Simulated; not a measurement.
# Screened interactions in Te2Pt (1T sheet)

Wanted: the parameters of a Hubbard-Kanamori model for Te2Pt (1T sheet).

Main program and level: unnamed code; non-magnetic PBEsol, then constrained RPA, plane waves, PAW.

## Step 1: The structure

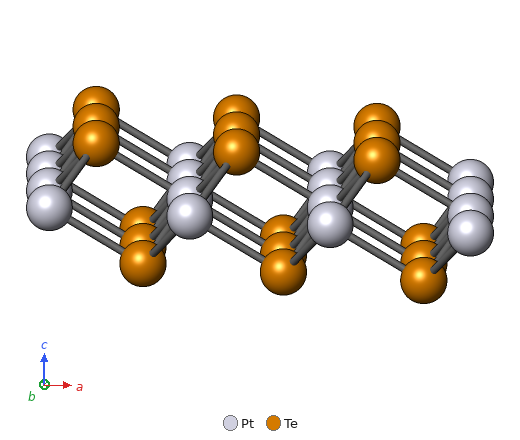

Start, viewed nearly edge on; platinum light grey, tellurium orange. 3×3×1 cells are drawn. Some periodic images of atoms are drawn too.

The cell holds 3 atoms: 1 Pt and 2 Te. Cell: a = 3.973 Å, b = 3.973 Å, c = 30.559 Å, α = 90.0°, β = 90.0°, γ = 120.0°. Vacuum lies along c.

Coordinates:

```cif
data_structure
_symmetry_space_group_name_H-M 'P 1'
_symmetry_Int_Tables_number 1
_cell_length_a 3.9727
_cell_length_b 3.9727
_cell_length_c 30.5592
_cell_angle_alpha 90.000
_cell_angle_beta 90.000
_cell_angle_gamma 120.000
_cell_volume 417.67
loop_
_atom_site_label
_atom_site_type_symbol
_atom_site_fract_x
_atom_site_fract_y
_atom_site_fract_z
_atom_site_occupancy
Pt1 Pt 0.00000 0.00000 0.31708 1
Te2 Te 0.33333 0.66667 0.36207 1
Te3 Te 0.66667 0.33333 0.27210 1
```

The structure was relaxed with PBEsol. The structure was generated from a model, not taken from a measurement. The runs that relaxed it are not among those shown. The program's search for lower electronic states was switched off, so nothing shows that the state found is the lowest. Spin-orbit coupling is left out unless a step names it. The default PAW set here is soft_2. Its files were made with PBE. The Coulomb interaction is cut off across the vacuum.

## Step 2: PBEsol bands and orbital weights

This step: DFT, PBEsol, plane waves, PAW.

input.yaml reads:

```yaml
crystal:
  lattice:
    - [0.0, 2.80908824, 2.80908824]
    - [2.80908824, -2.80908824, 0.0]
    - [17.64338601, 17.64338601, -17.64338601]
  atoms:
    - { symbol: Pt, position: [0.0, 0.0, 0.317082818] }
    - { symbol: Te, position: [0.3333333333, 0.6666666667, 0.3620681304] }
    - { symbol: Te, position: [0.6666666667, 0.3333333333, 0.2720975056] }
  periodic: [true, true, false]
kpoints:
  mp_grid: { grid: [6, 6, 1] }
  band_path:
    path:
      - [0.0, 0.0, 0.0]
      - [0.5, 0.0, 0.0]
      - [0.33333333, 0.33333333, 0.0]
      - [0.0, 0.0, 0.0]
    npoints: 10
hamiltonian:
  xc: pbesol
scf:
  occupations: { method: gaussian, width: 0.08 }
  n_extra_bands: 19
  max_iter: 150
  lower_state_search: "off"
output:
  eigenvalues: true
  forces: true
  stress: true
  fatbands: true
  write_density: true
  write_potential: true
  elf: true
  volumetric_format: npy
```

On the command line:

```bash
$ dft run input.yaml --threads 8 --pin off --max-ram 14745MiB --backend cpu --events-out ev --progress --plain --runs-dir out
```

Numbers of over 12 decimals in the logs are rounded to 6 here.

What it wrote:

```text
scf.n_extra_bands = 19 over 25 filled bands (N_el = 50.0): the run solves 44 bands
Engine: dft, aarch64-unknown-linux-gnu
Pseudopotentials: kind: paw
Pseudopotential: Pt, paw, valence charge 18, recommended cutoff 420 eV (normal), Pt.paw
Pseudopotential: Te, paw, valence charge 16, recommended cutoff 420 eV (normal), Te.paw
Functional definition: PBEsol
  exchange = pbesol_x
  correlation = pbesol_c
Crystal: 3 atoms, lattice volume = 417.671 Å³
Basis set: ecut = 420 eV, 8215 PW (Γ), exchange–correlation on 54×54×432 points (8 copies of the dense FFT grid, shifted against one another)
Bands: 44, of which v1, the nominal top of the filled ones, is band 25 counted from 1 (24 counted from 0)
Symmetry: 12 space group operations
Space group: P-3m1 (ITA 164), of the structure as read, at distance tolerance 7.5e-5 Å
k-points: 7 of 36
Non-local potential: Pt, projectors of the file, l = 0: 3, l = 1: 2, l = 2: 2, l = 3: 1
Non-local potential: Te, projectors of the file, l = 0: 2, l = 1: 2, l = 2: 2, l = 3: 2
PAW form: soft (Blöchl's): semilocal exchange-correlation on the pseudo side does not see the compensation charge
PAW frozen core: Pt, regenerated for the run's functional, and the local potential with it (the file was generated under x = pbe(κ = 0.804, μ = 0.219515), c = pbe(β = 0.066725))
PAW frozen core: Te, regenerated for the run's functional, and the local potential with it (the file was generated under x = pbe(κ = 0.804, μ = 0.219515), c = pbe(β = 0.066725))
PAW one-centre angular grid: Pt, 590 points (default); XC on 64 Gauss nodes
PAW one-centre angular grid: Te, 590 points (default); XC on 64 Gauss nodes
Initial density: superposition of atomic densities (neutral atoms: chi_scale 0, normalization atom), corrected by the library's trained network
Initial wavefunctions: pseudopotential atomic-orbital guess
Functional: x = pbesol(κ = 0.804, μ = 0.123457), c = pbesol(β = 0.046)
SCF iter   1: F=—  HF=-26187.786212 eV  |F-HF|=—  |Δ(HF+E_count)|=         —  Δρ=2.28e-3  dr2=2.47e-2  ethr=1.77e-3  ⟨swp⟩=12.4  Hψ=2184  notcnv=0  defer=46
preconditioner: auto → Resta (q_TF=auto, 1.915 Å⁻¹)  ε∞=1.5  [insulator: Δε(μ)=1.025 eV  Ē_g=12.004 eV  σ=0.080 eV  W_gap=1.00  n_scr=48 (ndim 8)  ℏωp=8.5 eV  f_vac=0.777  D(μ)=0.00/eV (n_scr^D=0)  ε∞_Penn≈1.5  vacuum switching on, ρ_ref=1.0e-2 e/Å³]
SCF iter   2: F=—  HF=-26187.783735 eV  |F-HF|=—  |Δ(HF+E_count)|=   2.48e-3  Δρ=1.69e-3  dr2=2.62e-2  ethr=4.94e-5  ⟨swp⟩=3.1  Hψ=671  notcnv=0  defer=82
SCF iter   3: F=—  HF=-26187.779745 eV  |F-HF|=—  |Δ(HF+E_count)|=   3.99e-3  Δρ=5.86e-4  dr2=1.46e-3  ethr=4.94e-5  ⟨swp⟩=3.1  Hψ=339  notcnv=0  defer=82
SCF iter   4: F=—  HF=-26187.779716 eV  |F-HF|=—  |Δ(HF+E_count)|=   2.83e-5  Δρ=1.67e-4  dr2=4.45e-5  ethr=2.92e-6  ⟨swp⟩=3.4  Hψ=401  notcnv=0  defer=82
SCF iter   5: F=—  HF=-26187.779890 eV  |F-HF|=—  |Δ(HF+E_count)|=   1.74e-4  Δρ=3.47e-5  dr2=2.43e-6  ethr=8.90e-8  ⟨swp⟩=3.1  Hψ=509  notcnv=0  defer=89
SCF iter   6: F=—  HF=-26187.779896 eV  |F-HF|=—  |Δ(HF+E_count)|=   6.10e-6  Δρ=1.64e-5  dr2=7.65e-7  ethr=4.86e-9  ⟨swp⟩=3.0  Hψ=494  notcnv=0  defer=91
SCF iter   7: F=-26187.779896 eV  HF=-26187.779896 eV  |F-HF|=3.15e-8  |Δ(HF+E_count)|=   1.21e-7  Δρ=3.56e-6  dr2=3.96e-8  ethr=2.00e-10  ⟨swp⟩=34.1  Hψ=4176  notcnv=0
SCF 1 converged in 7 iterations: F = -26187.779896 eV  dr2 = 3.96e-8
  greatest PAW one-centre occupation: 1.000 electrons in one spin orbital (limit 2), on the Pt atom at site 0 (counted from 0), in its partial waves of l = 0
NSCF: frozen V_eff on 31 k-points
SCF converged after 7 iterations
Free energy (F): -26187.779896 eV
Harris-Foulkes:  -26187.779896 eV  (|F-HF|=3.15e-8)
Internal energy: -26187.779896 eV  (E = F + TS)
E sigma→0 (E₀):  -26187.779896 eV
Fermi energy:    -4.298288 eV
--- Per-component energies (eV) ---
  E_band       = -1599.241595
  E_kinetic    = 1001.353510
  E_local      = -107891.002271  (includes V_loc(G=0)·N_el)
  E_nonlocal   = -413.606929
  E_hartree    = 53634.213986
  E_xc         = -507.635389
  E_vxc        = -511.447749  (∫ρ·V_xc dr)
  E_paw        = -18486.490598  (= ΣΔE_a)
  E_vpaw       = -1052.951180  (= ΣTr[D̂ρ^β])
  E_aug_tail   = -0.000178  (compensation charges beyond the density's cutoff)
  E_ewald      = 46474.351361
  E_core_change = 1.036612  (= ΣΔE_core)
  E_smearing   = -0.000000  (= −TS)
  E_closure    = -0.000000  (closes the sum)
  Σ components = -26187.779896   (vs F -26187.779896, Δ=0.00e0)
--- Forces (eV/Å), atoms counted from 1 ---
  atom   1  Pt     0.00000000     0.00000000    -0.00000000
  atom   2  Te    -0.00480665    -0.00480665     0.00480665
  atom   3  Te     0.00480665     0.00480665    -0.00480665
  max |Σ_I F_I| component: 1.73e-18 eV/Å
--- 2D stress c σ (N/m, compression-positive) ---
       -0.022644       0.011322      -0.011322
        0.011322      -0.022644      -0.011322
       -0.011322      -0.011322      -0.022644
  P = ½ c Tr σ = -0.0340 N/m
--- Band table (eV; the first three rows and the last of 7) ---
  k-point 0: bands = [... 21 lower, -6.7530, -5.4876, -4.7894, -4.7894, -2.3507, -2.3507, -0.8776 (-0.8780°), -0.7898 (-0.7900°), ... 15 higher]
  k-point 1: bands = [... 21 lower, -7.2743, -5.5707, -5.1029, -5.0823, -3.8002, -2.6714, -0.2592 (-0.2605°), -0.2161 (-0.2166°), ... 15 higher]
  k-point 2: bands = [... 21 lower, -7.7257, -6.8135, -6.1245, -5.7810, -3.5524, -2.7142, -1.3962, 0.4798 (0.4797°), ... 15 higher]
  k-point 6: bands = [... 21 lower, -8.0220, -7.4012, -6.5167, -6.5167, -3.7197, -3.7197, -0.3262, 1.8444, ... 15 higher]
  ° read free of the cell's end (the report's vacuum.weakly_bound_levels)
  °? not known for the slab's own: over its row's bound_up_to_ev there, or no deeper under its free states than its continued_xc_part_ev in size
```

Run time: 4.9 s. Hardware: 8 threads of Arm Neoverse V2, shared host; peak memory 1 GiB; 36 s of CPU time.

Numbers from this step:

```yaml
filled_bands: 25
gap: 0.7437 eV
valence_top_at: Γ
conduction_bottom_at: k = (0.233, 0.233, 0.000)
least_direct_gap: 1.056 eV
```

The gap is indirect, with the least direct gap 0.31 eV higher.

The electronic bands at the labelled points (eV, zero at the Fermi level):

```
point  band 22  band 23  band 24  band 25  band 26  band 27  band 28  band 29
    Γ    -2.45    -1.19    -0.49    -0.49     1.95     1.95     3.42     3.51
    M    -3.52    -3.15    -2.66    -2.20     1.24     1.65     2.67     4.45
    K    -3.72    -3.10    -2.22    -2.22     0.58     0.58     3.97     6.14
    Γ    -2.45    -1.19    -0.49    -0.49     1.95     1.95     3.42     3.51
```

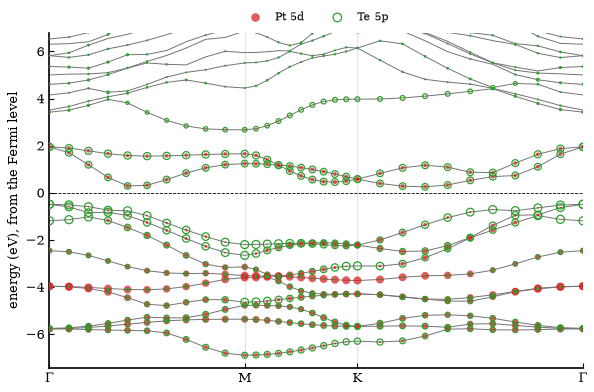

Electronic bands along the path; dots are coloured as in the legend, and their area grows with the weight.

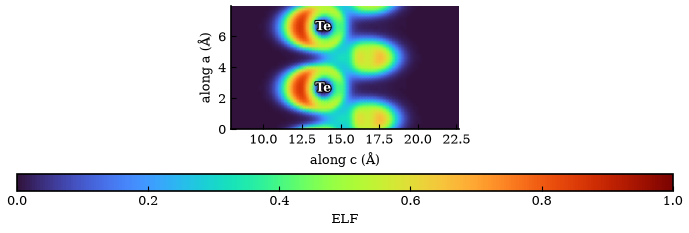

ELF in the ca plane at fractional y = 0.333, with atoms of Te within 0.2 Å of it. It is the smooth field of the valence electrons, not physical close to the nuclei. The far vacuum is left out of the map.

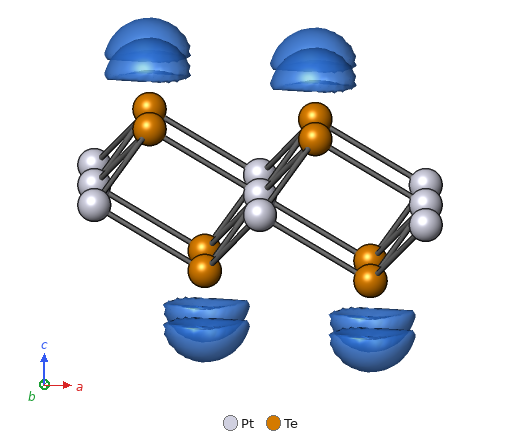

Surface of ELF = 0.78. 2×2×1 cells are drawn.

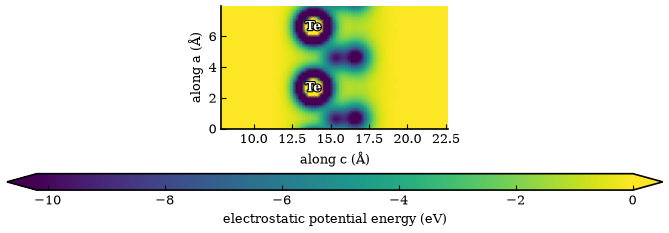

Electrostatic potential energy in the ca plane at fractional y = 0.333, with atoms of Te within 0.2 Å of it. With pseudopotentials it is smooth inside the atoms' cores, unlike the true potential. The far vacuum is left out of the map.

## Step 3: Constrained RPA: Pt t2g + anion p, bands v9 to v1, 6×6×1 mesh, medium accuracy

Constrained RPA screens the interaction with every transition except those inside the target bands, which a later many-body model would treat itself.

This step: constrained RPA on PBEsol, plane waves, PAW.

input.yaml, the sections that differ from step 2:

```yaml
kpoints:
  mp_grid: { grid: [6, 6, 1] }
output:
  crpa:
    kmesh: [6, 6, 1]
    target_bands: [v9, v1]
    projections:
      - { species: Pt, l: d, shell: 5, orbitals: [dxz, dyz, dxy] }
      - { species: Te, l: p, shell: 5 }
  local_orbitals:
    kmesh: [12, 12, 1]
    orbitals:
      - { species: Pt, l: d, shell: 5, orbitals: [dxz, dyz, dxy] }
      - { species: Te, l: p, shell: 5 }
    window: { bands: [v9, v1] }
    seedname: lo
# crystal, hamiltonian, scf: as in step 2
```

What it wrote:

```text
[...]
Crystal: 3 atoms, lattice volume = 417.671 Å³
Basis set: ecut = 420 eV, 8215 PW (Γ)
Bands: 44, of which v1, the nominal top of the filled ones, is band 25 counted from 1 (24 counted from 0)
Symmetry: 12 space group operations
[...]
k-points: 7 of 36
[...]
SCF iter   1: F=—  HF=-26187.786355 eV  |F-HF|=—  |Δ(HF+E_count)|=         —  Δρ=2.28e-3  dr2=2.47e-2  ethr=1.77e-3  ⟨swp⟩=12.4  Hψ=2184  notcnv=0  defer=46
[...]
SCF iter   7: F=-26187.779931 eV  HF=-26187.779931 eV  |F-HF|=3.37e-8  |Δ(HF+E_count)|=   1.66e-7  Δρ=3.55e-6  dr2=3.95e-8  ethr=2.00e-10  ⟨swp⟩=23.7  Hψ=2780  notcnv=0
SCF 1 converged in 7 iterations: F = -26187.779931 eV  dr2 = 3.95e-8
[...]
NSCF: frozen V_eff on 22 k-points
[...]
cRPA screening: q 1/36
cRPA screening: q 2/36
cRPA screening: q 6/36 (q-point 3)
cRPA screening: q 10/36 (q-point 4)
cRPA screening: q 12/36 (q-point 8)
cRPA screening: q 14/36 (q-point 9)
cRPA screening: q 18/36 (q-point 10)
cRPA screening: q 22/36 (q-point 11)
cRPA screening: q 26/36 (q-point 12)
cRPA screening: q 28/36 (q-point 15)
cRPA screening: q 30/36 (q-point 16)
cRPA screening: q 34/36 (q-point 17)
cRPA screening: q 36/36 (q-point 22)
SCF converged after 7 iterations
Free energy (F): -26187.779931 eV
[...]
Internal energy: -26187.779931 eV  (E = F + TS)
E sigma→0 (E₀):  -26187.779931 eV
Fermi energy:    -4.298301 eV
[...]
--- Band table (eV; the first three rows and the last of 7) ---
  k-point 0: bands = [... 21 lower, -6.7530, -5.4876, -4.7894, -4.7894, -2.3507, -2.3507, -0.8770 (-0.8774°), -0.7895 (-0.7897°), ... 15 higher]
  k-point 1: bands = [... 21 lower, -7.2743, -5.5707, -5.1029, -5.0823, -3.8002, -2.6714, -0.2586 (-0.2600°), -0.2160 (-0.2164°), ... 15 higher]
  k-point 2: bands = [... 21 lower, -7.7257, -6.8135, -6.1245, -5.7811, -3.5524, -2.7143, -1.3962, 0.4802 (0.4801°), ... 15 higher]
  k-point 6: bands = [... 21 lower, -8.0220, -7.4012, -6.5167, -6.5167, -3.7197, -3.7197, -0.3262, 1.8444, ... 15 higher]
  ° read free of the cell's end (the report's vacuum.weakly_bound_levels)
[...]
--- cRPA (band scheme, projected local orbitals): target bands 17..25 (1-based), 9 Wannier function(s), 6×6×1 mesh, 50 bands' worth read of 55 solved, ecut_chi 136.0 eV, v(q+G=0) probe_charge, pair densities all_electron ---
  χ-basis size per q: N_G = 1494..1530
  window electrons = 18.0000, filled by tetrahedron_uncorrected; constrained ε̄⁻¹(q = 0, 0) head = 0.378914; min gauge Gram eig = 0.2012
  Kanamori averages over each shell's own Wannier functions (sites counted from 0, functions from 1):
  Each shell's averages of U are screened by what lies outside the whole window alone: parameters of one model of all the shells.
    Site 0, 5D, 3 of 5 d orbitals (Wannier functions 1, 2, 3; wannier90's mr 2, 3, 5):
      screened: U = 2.9150 eV, U' = 2.0481 eV, J = 0.4207 eV
      screened, to within: U = 3.0e-3 eV, U' = 3.0e-3 eV, J = 6.7e-4 eV
      bare: V = 14.7660 eV, V' = 13.5250 eV, J = 0.6078 eV
    Site 1, 5P, 3 of 3 p orbitals (Wannier functions 4, 5, 6; wannier90's mr 1, 2, 3):
      screened: U = 2.0044 eV, U' = 1.2127 eV, J = 0.1827 eV
      screened, to within: U = 2.3e-3 eV, U' = 2.3e-3 eV, J = 2.9e-4 eV
      bare: V = 9.0208 eV, V' = 7.0127 eV, J = 0.3581 eV
    Site 2, 5P, 3 of 3 p orbitals (Wannier functions 7, 8, 9; wannier90's mr 1, 2, 3):
      screened: U = 2.0044 eV, U' = 1.2127 eV, J = 0.1827 eV
      screened, to within: U = 2.3e-3 eV, U' = 2.3e-3 eV, J = 2.9e-4 eV
      bare: V = 9.0208 eV, V' = 7.0127 eV, J = 0.3581 eV
  Hermiticity witness max|P − P†| over intra, direct and exchange elements: 1.55e-14 eV (screened), 8.37e-17 eV (bare)
  Reality witness max|Im| over intra, direct and exchange elements: 2.12e-12 eV (screened), 8.70e-12 eV (bare)
```

Wall time 6.6 min (8 threads); peak memory 4.1 GiB; 51 min of CPU time.

This step gave:

```yaml
u: 2.915 eV
u_prime_inter_orbital: 2.048 eV
j: 0.4207 eV
bare_v: 14.77 eV
bare_j: 0.6078 eV
stated_bound_on_u: 0.002972 eV
u_over_bare_v: 0.1974
electrons_in_the_window: 18
head_of_the_constrained_inverse_dielectric_matrix: 0.3789
least_eigenvalue_of_the_projection_s_overlap: 0.2012
target_functions: 9
bands_in_the_sums: 50
r_m_s_miss_of_the_model_bands: 0.006534 eV
width_of_the_target_bands: 6.405 eV
weight_of_the_projected_orbitals_in_the_window: 0.9311
```

On the Pt t2g shell, screening brings the on-site interaction from 14.8 eV down to U = 2.91 eV.

Kanamori averages over each shell's functions. Crpa shells, by row:

```
site  element  shell  orbitals  U (eV)  U' (eV)  J (eV)  bare V (eV)  bare V' (eV)  bare J (eV)  bound on U (eV)
   1       Pt     5D         3   2.915    2.048  0.4207        14.77         13.53       0.6078         0.002972
   2       Te     5P         3   2.004    1.213  0.1827        9.021         7.013       0.3581         0.002241
   3       Te     5P         3   2.004    1.213  0.1827        9.021         7.013       0.3581         0.002241
```

Projected local orbitals of the target window. Electronic bands along the path, in eV, zero at the Fermi level; # counts the bands kept:

| point | #6 | #7 | #8 | #9 |
| --- | --- | --- | --- | --- |
| Γ | -2.45 | -1.19 | -0.49 | -0.49 |
| M | -3.52 | -3.15 | -2.66 | -2.20 |
| K | -3.72 | -3.10 | -2.22 | -2.22 |
| Γ | -2.45 | -1.19 | -0.49 | -0.49 |

The same for Kohn-Sham, solved directly:

```csv
point,#6,#7,#8,#9
Γ,-2.45,-1.19,-0.49,-0.49
M,-3.52,-3.15,-2.66,-2.20
K,-3.72,-3.10,-2.22,-2.22
Γ,-2.45,-1.19,-0.49,-0.49
```

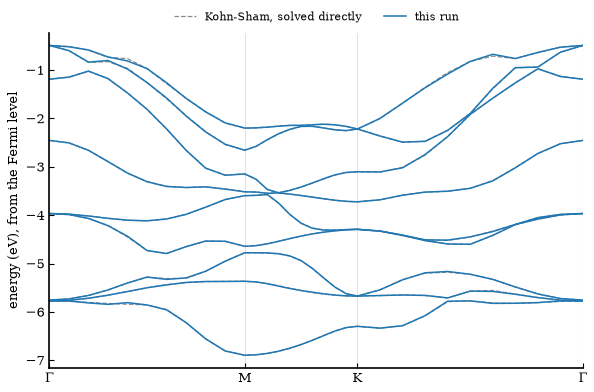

Electronic bands along the path; dashed: Kohn-Sham, solved directly.

Onsite levels, by row:

```
orbital  level less Fermi level (eV)
Pt1 dxz                       -3.844
Pt1 dyz                       -3.844
Pt1 dxy                       -3.844
 Te2 pz                       -3.879
 Te2 px                       -3.879
 Te2 py                       -3.879
 Te3 pz                       -3.879
 Te3 px                       -3.879
 Te3 py                       -3.879
```

Largest distinct elements between sites. Hoppings, by row:

| from | to | cell | distance (Å) | t (eV) |
| --- | --- | --- | --- | --- |
| Te2 py | Te3 py | -1 1 0 | 5.348 | 1.293 |
| Pt1 dxz | Te2 px | -1 -1 0 | 2.674 | 0.5312 |
| Te3 py | Te2 py | 0 -1 0 | 3.581 | 0.2965 |
| Te2 px | Te2 px | 1 1 0 | 3.973 | 0.2592 |
| Te3 py | Te3 px | 0 1 0 | 3.973 | -0.1804 |
| Te2 px | Te3 py | -1 0 0 | 3.581 | 0.1734 |
| Te2 pz | Te3 pz | 2 1 0 | 8.715 | 0.1632 |
| Pt1 dxz | Te2 px | 0 0 0 | 2.674 | 0.1554 |
| Te3 py | Pt1 dxy | 1 -1 0 | 6.222 | -0.1436 |
| Pt1 dxy | Pt1 dxy | 0 -1 0 | 3.973 | -0.1354 |
| Te2 pz | Te3 px | -1 -1 0 | 5.348 | 0.1107 |
| Te2 py | Te2 px | 0 1 0 | 3.973 | 0.0733 |

[end of part 1 of 2]

[Paths, hosts, dates, memory and timing lines, banners, echoed tables and standing remarks are left out of the program output.]

[Logs are printed without paths, hosts, clocks, repeated set-up lines and the standing remarks that a program may print on its own settings, such as how far it seeks lower states.]

[Runs of the session that timed out or met a known fault of the program may be left out.]

[Hosts, paths, dates, database ids (printed as entryN), source tags and the programs' standing remarks are cut or masked in the printed files.]
